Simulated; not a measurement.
GeS (puckered layers in the stacking of the orthorhombic crystal), computed twice by G0W0.

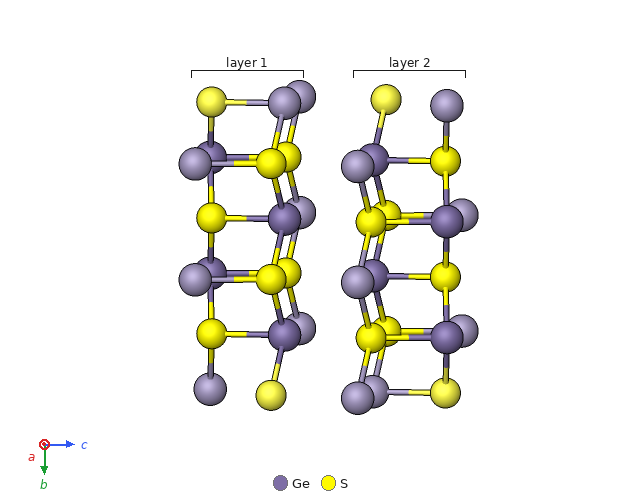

The structure (germanium purple, sulfur yellow). 1×2×1 cells are drawn. Some periodic images of atoms are drawn too.

The cell holds 8 atoms: 4 Ge and 4 S. Cell: a = 4.325 Å, b = 3.682 Å, c = 39.000 Å, α = 90.0°, β = 90.0°, γ = 90.0°. Regions: layer 1, 4 atoms (2 Ge and 2 S); layer 2, 4 atoms (2 Ge and 2 S). Vacuum lies along c.

```xyz
8
Lattice="4.3248 0.0000 0.0000 0.0000 3.6816 0.0000 0.0000 0.0000 39.0000" Properties=species:S:1:pos:R:3
Ge    0.5249    0.9204   15.5404
Ge    2.7042    2.7612   18.1521
S     2.1555    2.7612   15.7692
S     4.3304    0.9204   17.9024
Ge    3.7999    2.7612   23.4596
Ge    1.6206    0.9204   20.8479
S     2.1693    0.9204   23.2308
S    -0.0056    2.7612   21.0976
```

The structure was relaxed with PBE-D3(BJ). The runs that relaxed it are not among those shown. PAW set soft_2, made with PBE.

The first (start PBE, 6×6×1 mesh, 1203 empty bands, screening to 90 eV; 1 × NVIDIA H100 80GB HBM3 (shared by 6 runs) with 3 threads of AMD EPYC 7R13 (Zen 3), shared host) gave, on its mesh: starting gap 1.52 eV, G0W0 gap 2.24 eV, mean of 1 + 4πα/V (set by the cell height) 2.93, 3.1 min.

The second gave: starting gap 1.52 eV, G0W0 gap 2.11 eV, mean of 1 + 4πα/V (set by the cell height) 2.97, 64 s.

Question: What was changed in the input? Choose among start, files, mesh, bands and cutoff, frequency model or another key.

Changed: empty bands from 1203 to 498 and screening cutoff (eV) from 90.0 to 50. The starting gap stayed, which rules out the functional and points to the GW step. Other changes could give like numbers; this is the one that was made.

Limits: not at the basis limit; coarse mesh for a sheet; no spin-orbit coupling.

[Paths, hosts, dates, memory and timing lines, banners, echoed tables and standing remarks are left out of the program output.]

[Logs are printed without paths, hosts, clocks, repeated set-up lines and the standing remarks that a program may print on its own settings, such as how far it seeks lower states.]

[Runs of the session that timed out or met a known fault of the program may be left out.]

[Cells called generated may have been cut or substituted from an entry of the Crystallography Open Database or the Materials Project.]

[Hosts, paths, dates, database ids (printed as entryN), source tags and the programs' standing remarks are cut or masked in the printed files.]
